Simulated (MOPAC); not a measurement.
# PM7-HH run of SiH4Se (SMILES [SiH3][SeH])

What is the adiabatic ionisation energy of SiH4Se at PM7-HH? 

The results are computed with MOPAC 23.2.5.

4 further runs of the same task are left out: 4 set aside as unsound or not needed.

## (1) The structure to begin with

The species is SiH4Se (6 atoms), meant as a singlet with charge 0. SMILES: `[SiH3][SeH]`. All atoms were displaced at random from a relaxed shape. The run starts from this shape.

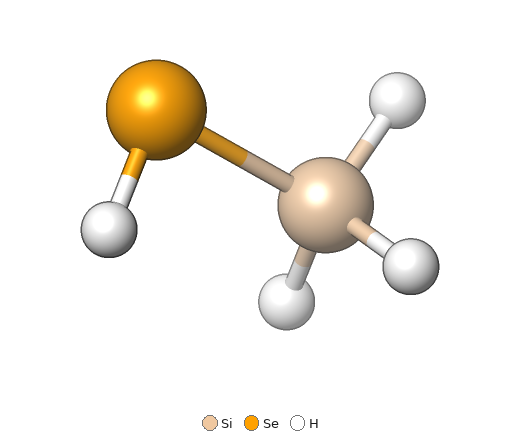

The structure, seen from a chosen angle (silicon light orange, selenium orange, hydrogen white).

## (2) A geometry optimisation at PM7-HH

job.mop

```
DISP GNORM=0.02 EF MULLIK GRADIENTS CYCLES=300 PM7-HH AUX(PRECISION=6) THREADS=1
H4SeSi

Si -0.232985 1 -0.227555 1 -0.463863 1
Se 0.919077 1 -0.253710 1 1.488184 1
H -1.599619 1 0.320858 1 -0.306997 1
H -0.343079 1 -1.657838 1 -0.881706 1
H 0.476439 1 0.549296 1 -1.531474 1
H 0.846523 1 1.201125 1 1.639661 1
```

Command:

```bash
$ mopac job.mop
```

job.out:

```text
MOPAC v23.2.5
PM7-HH CALCULATION RESULTS
[...]
 *  GNORM      - EXIT WHEN GRADIENT NORM DROPS BELOW 0.020
[...]
           Empirical Formula: H4 Si Se  =     6 atoms
      MOLECULAR POINT GROUP   :   Cs
[...]
 CYCLE:     1 TIME:   0.004 TIME LEFT:  2.00D  GRAD.:    39.472 HEAT: -30.93934
[...]
 CYCLE:    39 TIME:   0.004 TIME LEFT:  2.00D  GRAD.:     0.015 HEAT: -32.68763
[...]
     SCF FIELD WAS ACHIEVED
[...]
                              SUM =        -32.68763 KCAL/MOL = FINAL HEAT OF FORMATION
          TOTAL ENERGY            =       -315.58227 EV
          ELECTRONIC ENERGY       =       -681.60873 EV
          CORE-CORE REPULSION     =        366.02646 EV
          COSMO AREA              =        106.18 SQUARE ANGSTROMS
          COSMO VOLUME            =         94.62 CUBIC ANGSTROMS
          GRADIENT NORM           =          0.01477          =       0.00603 PER ATOM
          IONIZATION POTENTIAL    =          8.603337 EV
          HOMO LUMO ENERGIES (EV) =         -8.603 -0.597
          NO. OF FILLED LEVELS    =          7
          MOLECULAR WEIGHT        =        111.0771         POINT GROUP:  Cs
[...]
                             CARTESIAN COORDINATES
   1   Si       -0.220398088    -0.240422065    -0.445556052
   2   Se        0.901426955    -0.248092277     1.460834835
   3    H       -1.555763017     0.318776389    -0.280683096
   4    H       -0.327190955    -1.628016020    -0.872301138
   5    H        0.469937099     0.529315510    -1.472222063
   6    H        0.883058969     1.211564587     1.690121064
           Empirical Formula: H4 Si Se  =     6 atoms
      MOLECULAR POINT GROUP   :   Cs
[...]
              NET ATOMIC CHARGES AND DIPOLE CONTRIBUTIONS
  ATOM NO.   TYPE          CHARGE      No. of ELECS.   s-Pop       p-Pop       d-Pop
    1         Si          -0.083302        4.0833     0.90180     3.06342     0.11809
    2         Se          -0.056500        6.0565     1.93028     4.12622
    3          H           0.024148        0.9759     0.97585
    4          H           0.037845        0.9622     0.96215
    5          H           0.024155        0.9758     0.97584
    6          H           0.053654        0.9463     0.94635
 DIPOLE           X         Y         Z       TOTAL
 POINT-CHG.    -0.114     0.278    -0.145     0.334
 HYBRID        -0.082     0.833     0.008     0.837
 SUM           -0.197     1.111    -0.136     1.137
[...]
 * JOB ENDED NORMALLY *
[...]
```

It took 0.1 s on 1 thread of Intel Xeon 6975P-C (Granite Rapids), shared host.

Step by step:

```tsv
step	energy from the first frame kept (eV)	largest force (eV/Å)
0	0.0000	1.1087
2	-0.0711	0.1907
4	-0.0744	0.1823
6	-0.0756	0.0186
8	-0.0757	0.0170
10	-0.0758	0.0066
12	-0.0758	0.0031
14	-0.0758	0.0026
16	-0.0758	0.0041
18	-0.0758	0.0025
20	-0.0758	0.0049
22	-0.0758	0.0052
24	-0.0758	0.0033
26	-0.0758	0.0035
28	-0.0758	0.0023
30	-0.0755	0.0711
32	-0.0758	0.0022
34	-0.0758	0.0010
36	-0.0758	0.0010
38	-0.0758	0.0005
```

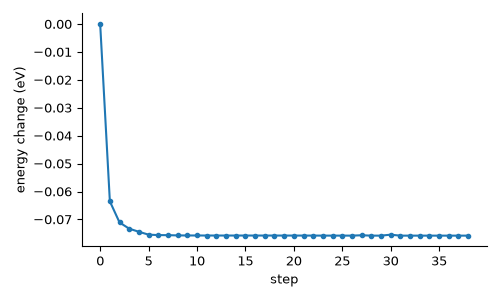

Energy along the run.

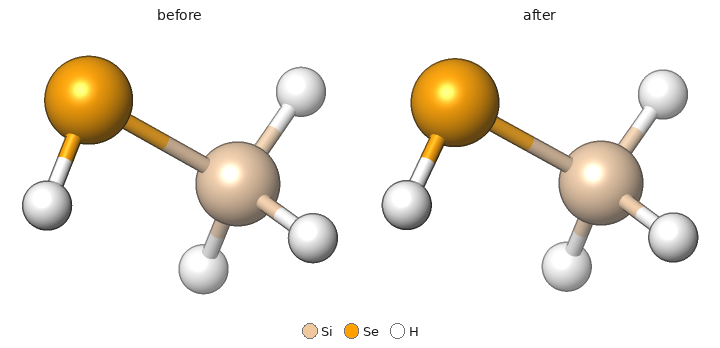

Before and after, at one scale.

After the run. Bond lengths: Si1–Se2 2.212 Å, Si1–H3 1.457 Å, Si1–H4 1.456 Å, Si1–H5 1.457 Å, Se2–H6 1.478 Å. Angles: Si1–Se2–H6 97.1°, Se2–Si1–H3 111.6°, Se2–Si1–H4 106.7°, Se2–Si1–H5 111.6°, H3–Si1–H4 109.4°, H3–Si1–H5 108.1°, H4–Si1–H5 109.4°.

## (3) The doublet cation: a geometry optimisation at PM7-HH

calc.mop

```
DISP CHARGE=1 CYCLES=300 UHF GNORM=0.05 PM7-HH AUX(PRECISION=9) THREADS=1
H4SeSi, PM7-HH

Si    -0.220398 +1    -0.240422 +1    -0.445556 +1
Se     0.901427 +1    -0.248092 +1     1.460835 +1
H     -1.555763 +1     0.318776 +1    -0.280683 +1
H     -0.327191 +1    -1.628016 +1    -0.872301 +1
H      0.469937 +1     0.529316 +1    -1.472222 +1
H      0.883059 +1     1.211565 +1     1.690121 +1
```

Command:

```bash
$ mopac calc.mop
```

calc.out:

```text
MOPAC v23.2.5
PM7-HH CALCULATION RESULTS
[...]
 *  GNORM      - EXIT WHEN GRADIENT NORM DROPS BELOW 0.050
[...]
           Empirical Formula: H4 Si Se  =     6 atoms
      MOLECULAR POINT GROUP   :   Cs
[...]
 CYCLE:     1 TIME:   0.004 TIME LEFT:  2.00D  GRAD.:    24.597 HEAT:  163.7220
[...]
 CYCLE:    18 TIME:   0.004 TIME LEFT:  2.00D  GRAD.:     0.046 HEAT:  163.0142
[...]
     SCF FIELD WAS ACHIEVED
[...]
                              SUM =        163.01416 KCAL/MOL = FINAL HEAT OF FORMATION
          TOTAL ENERGY            =       -307.09297 EV
          ELECTRONIC ENERGY       =       -671.44591 EV
          CORE-CORE REPULSION     =        364.35294 EV
          COSMO AREA              =        106.85 SQUARE ANGSTROMS
          COSMO VOLUME            =         95.30 CUBIC ANGSTROMS
          GRADIENT NORM           =          0.04623          =       0.01887 PER ATOM
          IONIZATION POTENTIAL    =         14.066940 EV
          ALPHA SOMO LUMO (EV)    =        -14.067 -5.693
          BETA  SOMO LUMO (EV)    =        -15.022 -8.359
          NO. OF ALPHA ELECTRONS  =          7
          NO. OF BETA  ELECTRONS  =          6
          MOLECULAR WEIGHT        =        111.0771         POINT GROUP:  Cs
[...]
                             CARTESIAN COORDINATES
   1   Si       -0.236022720    -0.257069594    -0.476577029
   2   Se        0.904206633    -0.240532583     1.469527849
   3    H       -1.544323767     0.328769789    -0.211187633
   4    H       -0.342977693    -1.644103584    -0.907566109
   5    H        0.517704626     0.548712380    -1.429276382
   6    H        0.897515391     1.219232376     1.699757009
           Empirical Formula: H4 Si Se  =     6 atoms
      MOLECULAR POINT GROUP   :   Cs
[...]
              NET ATOMIC CHARGES AND DIPOLE CONTRIBUTIONS
  ATOM NO.   TYPE          CHARGE      No. of ELECS.   s-Pop       p-Pop       d-Pop
    1         Si          -0.001249        4.0012     0.92939     2.96847     0.10339
    2         Se           0.776403        5.2236     1.92850     3.29510
    3          H           0.052487        0.9475     0.94751
    4          H           0.059754        0.9402     0.94025
    5          H           0.052443        0.9476     0.94756
    6          H           0.060160        0.9398     0.93984
 DIPOLE           X         Y         Z       TOTAL
 POINT-CHG.     0.495     0.320     0.899     1.075
 HYBRID        -0.187     0.820    -0.189     0.862
 SUM            0.309     1.140     0.709     1.378
[...]
                    (S**2)  =    0.751620
[...]
 * JOB ENDED NORMALLY *
[...]
```

Run time: 0.08 s. Hardware: 1 thread of Intel Xeon 6975P-C (Granite Rapids), shared host.

Steps, from the record of the run:

```tsv
step	energy from the first frame kept (eV)	largest force (eV/Å)
0	0.0000	0.8807
1	-0.0175	0.2993
2	-0.0229	0.2197
3	-0.0262	0.1641
4	-0.0284	0.1378
5	-0.0295	0.0470
6	-0.0298	0.0260
7	-0.0301	0.0480
8	-0.0304	0.0533
9	-0.0306	0.0224
10	-0.0306	0.0119
11	-0.0306	0.0248
12	-0.0307	0.0145
13	-0.0307	0.0084
14	-0.0307	0.0025
15	-0.0307	0.0020
16	-0.0307	0.0013
17	-0.0307	0.0011
```

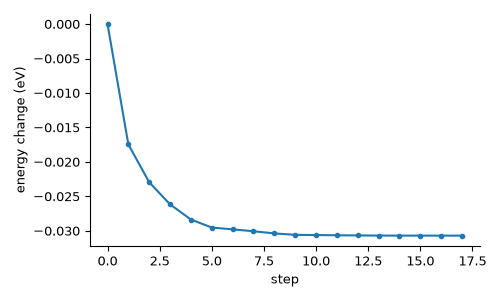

Energy along the run.

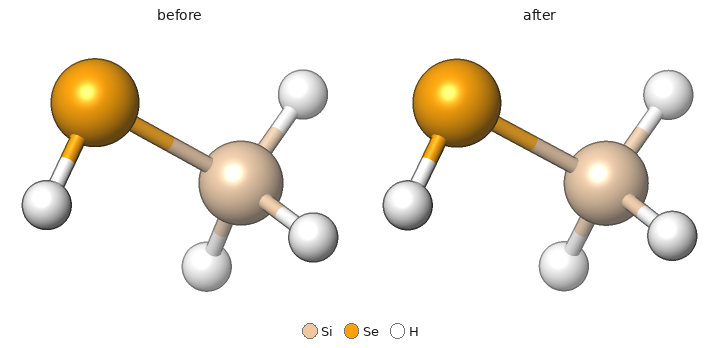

Before and after, at one scale.

After the run. Bond lengths: Si1–Se2 2.256 Å, Si1–H3 1.458 Å, Si1–H4 1.456 Å, Si1–H5 1.458 Å, Se2–H6 1.478 Å. Angles: Si1–Se2–H6 98.0°, Se2–Si1–H3 107.1°, Se2–Si1–H4 107.4°, Se2–Si1–H5 107.4°, H3–Si1–H4 111.8°, H3–Si1–H5 111.2°, H4–Si1–H5 111.8°.

## (4) What came out

At PM7-HH:

| quantity | value |
| --- | --- |
| run 1, PM7-HH: total energy at the end | -11.59743 Eh |
| run 1, PM7-HH: dipole moment | 1.14 D |
| run 1, PM7-HH: HOMO energy | -8.60 eV |
| run 1, PM7-HH: LUMO energy | -0.60 eV |
| run 1, PM7-HH: HOMO–LUMO gap | 8.01 eV |
| run 1, PM7-HH: dispersion energy | -0.13 kJ/mol |
| run 1, PM7-HH: heat of formation | -32.7 kcal/mol |
| doublet cation: total energy at the end | -11.28546 Eh |
| doublet cation: HOMO energy (over α and β) | -14.07 eV |
| doublet cation: LUMO energy (over α and β) | -8.36 eV |
| doublet cation: dispersion energy | -0.13 kJ/mol |
| doublet cation: heat of formation | 163.0 kcal/mol |
| doublet cation: ⟨S²⟩ | 0.752 |
| adiabatic ionisation energy (to the doublet cation, no zero-point term) | 8.486 eV |

In words: The adiabatic ionisation energy (to the doublet cation, no zero-point term) is 8.49 eV (819 kJ/mol). The optimisation (run 1, PM7-HH) took 38 steps and changed the energy by -0.076 eV. Mulliken charges (run 1, PM7-HH) run from -0.37 on Se2 to +0.40 on Si1. The optimisation (doublet cation) took 17 steps and changed the energy by -0.031 eV.
